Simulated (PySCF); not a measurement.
**NMR shielding calculation of C₅H₇FO₂**

- system: C₅H₇FO₂
- method: GIAO B97-D/def2-SVPD NMR shielding, non-relativistic, gas phase (PySCF 2.14.0)

The geometry comes from this level: GFN2-xTB. Figures and captions count atoms from 1; the log counts them from 0 in places.

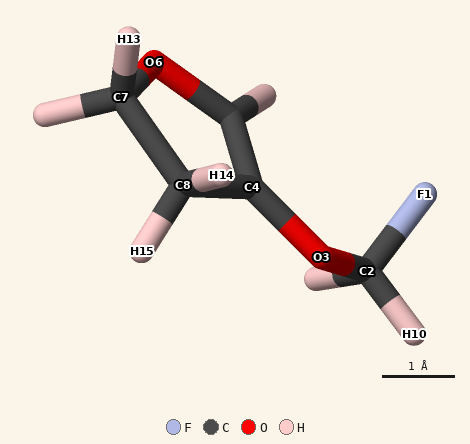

*The structure as given in the input (stick view, seen at a tilt; atoms are numbered from 1 in the order of the input).*

Bond lengths as drawn: C–C 1.33 to 1.54 Å, C–F 1.37 Å, C–H 1.07 to 1.10 Å and C–O 1.37 to 1.43 Å.

## Input
```
{"job": {"kind": "nmr", "xc": "B97-D", "basis": "def2-SVPD", "pop": true}, "charge": 0, "multiplicity": 1}
F      2.501452     1.413079    -0.781221
C      2.463007     0.239909    -0.065300
O      1.387459     0.191864     0.775707
C      0.147832     0.073180     0.184935
C     -0.233139     0.242668    -1.076164
O     -1.566416     0.013491    -1.278282
C     -2.157436    -0.304299    -0.015143
C     -1.033359    -0.318719     1.034695
H      2.457793    -0.568303    -0.815229
H      3.366134     0.216753     0.554914
H      0.316727     0.532363    -1.951003
H     -2.653661    -1.274124    -0.112407
H     -2.914573     0.455401     0.201211
H     -1.200176     0.398139     1.839088
H     -0.886057    -1.303412     1.482287
```

The first line tells a small driver script what to run in PySCF; the rest is the geometry in Å.

Run as:
```bash
OMP_NUM_THREADS=1 python <driver script> task.json out
```

## Log
```
coarse grid: 13032 points
cycle   1  E = -444.1702198997  dE =  1.083e+00  |g| = 8.680e-01  |ddm| = 6.395e+00
cycle   2  E = -443.7422308298  dE =  4.280e-01  |g| = 1.725e+00  |ddm| = 3.220e+00
cycle   3  E = -444.2933686735  dE = -5.511e-01  |g| = 2.837e-01  |ddm| = 2.376e+00
cycle   4  E = -444.3072000084  dE = -1.383e-02  |g| = 1.484e-01  |ddm| = 6.005e-01
cycle   5  E = -444.3117011400  dE = -4.501e-03  |g| = 5.077e-02  |ddm| = 2.664e-01
cycle   6  E = -444.3122983783  dE = -5.972e-04  |g| = 1.501e-02  |ddm| = 8.154e-02
cycle   7  E = -444.3123428694  dE = -4.449e-05  |g| = 4.664e-03  |ddm| = 2.211e-02
cycle   8  E = -444.3123472296  dE = -4.360e-06  |g| = 7.058e-04  |ddm| = 6.554e-03
final grid: 127664 points
cycle   9  E = -444.3927125593  dE = -7.509e-05  |g| = 1.788e-02  |ddm| = 2.641e-01
cycle  10  E = -444.3925710571  dE =  1.415e-04  |g| = 3.382e-02  |ddm| = 4.670e-02
cycle  11  E = -444.3927659959  dE = -1.949e-04  |g| = 2.412e-03  |ddm| = 3.116e-02
cycle  12  E = -444.3927671155  dE = -1.120e-06  |g| = 9.350e-04  |ddm| = 3.983e-03
cycle  13  E = -444.3927672698  dE = -1.543e-07  |g| = 4.004e-04  |ddm| = 1.700e-03
cycle  14  E = -444.3927673081  dE = -3.830e-08  |g| = 1.069e-04  |ddm| = 7.651e-04
cycle  15  E = -444.3927673103  dE = -2.226e-09  |g| = 3.424e-05  |ddm| = 1.627e-04
cycle  16  E = -444.3927673106  dE = -2.403e-10  |g| = 5.477e-06  |ddm| = 6.775e-05
```

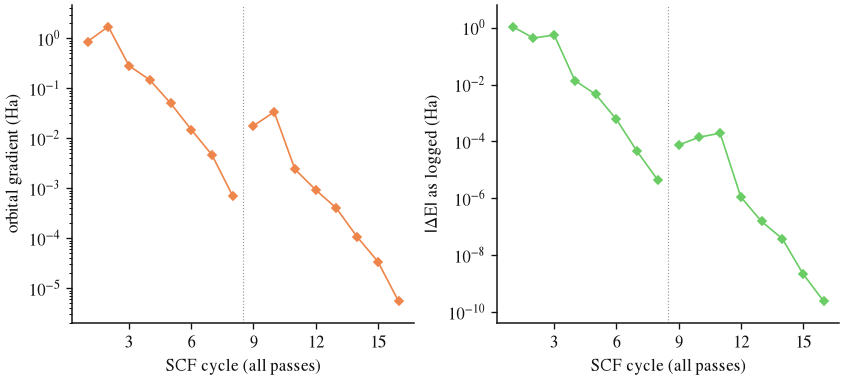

*Convergence of the self-consistent field: orbital gradient and size of the energy change against the SCF cycle. The dotted line marks the change from a coarse to the final integration grid.*

The first 8 cycles use a coarse grid, the final grid takes over at cycle 9, and the field converges after 16 cycles in all.

```
converged SCF energy = -444.3927673106

GIAO shielding tensors (ppm)
atom      isotropic    diamagn.    paramagn.     s11        s22        s33       span
  0 F      347.390     471.348    -123.957    256.410    356.967    428.794    172.385
  1 C       89.753     227.917    -138.164     62.764     91.653    114.842     52.078
  2 O      215.750     384.729    -168.979    152.953    199.234    295.063    142.111
  3 C       57.843     271.525    -213.682    -11.871     83.268    102.132    114.004
  4 C       71.593     255.834    -184.241     17.973     81.585    115.220     97.247
  5 O      251.006     371.658    -120.652    207.764    232.833    312.421    104.657
  6 C      123.669     238.308    -114.639     85.196    110.370    175.442     90.246
  7 C      156.746     265.662    -108.916    130.427    164.807    175.006     44.579
  8 H       26.124      27.526      -1.402     22.612     26.236     29.524      6.912
  9 H       26.015      31.518      -5.503     21.537     26.289     30.218      8.681
 10 H       25.893      33.367      -7.474     23.135     25.926     28.619      5.484
 11 H       27.367      27.545      -0.178     23.261     26.983     31.857      8.597
 12 H       27.350      26.746       0.604     23.014     27.080     31.956      8.942
 13 H       28.890      28.585       0.305     25.516     27.442     33.713      8.196
 14 H       28.883      29.867      -0.984     25.541     27.423     33.684      8.143
```

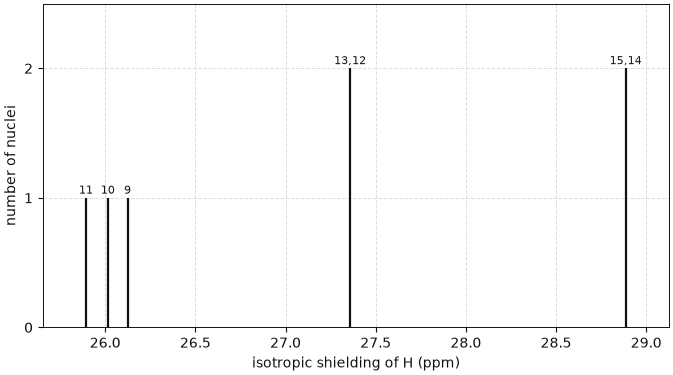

*Isotropic shieldings of the hydrogen nuclei in this fixed geometry, labelled by atom number; shielding grows to the right, so chemical shift grows to the left.*

The least shielded is H11 (25.9 ppm), the most shielded H14 (28.9 ppm).

## Key numbers

```json
{"quantity": "outcome", "value": "converged"}
{"quantity": "total energy", "value": "−444.392767 hartree"}
{"quantity": "HOMO", "value": "−4.71 eV"}
{"quantity": "LUMO", "value": "−0.12 eV"}
{"quantity": "dipole moment", "value": "1.96 D"}
{"quantity": "isotropic shielding, F", "value": "347.4 ppm"}
{"quantity": "isotropic shielding, C", "value": "57.8 to 156.7 ppm"}
{"quantity": "isotropic shielding, O", "value": "215.8 to 251.0 ppm"}
{"quantity": "isotropic shielding, H", "value": "25.9 to 28.9 ppm"}
{"quantity": "hardware", "value": "1 CPU thread, shared host"}
{"quantity": "wall time", "value": "48 s"}
{"quantity": "peak memory", "value": "0.83 GiB"}
```

## Remarks

Settings chosen away from the usual ones: B97-D/def2-SVPD.

Hardware: one thread of Arm Neoverse V1. The machine was shared with other jobs.
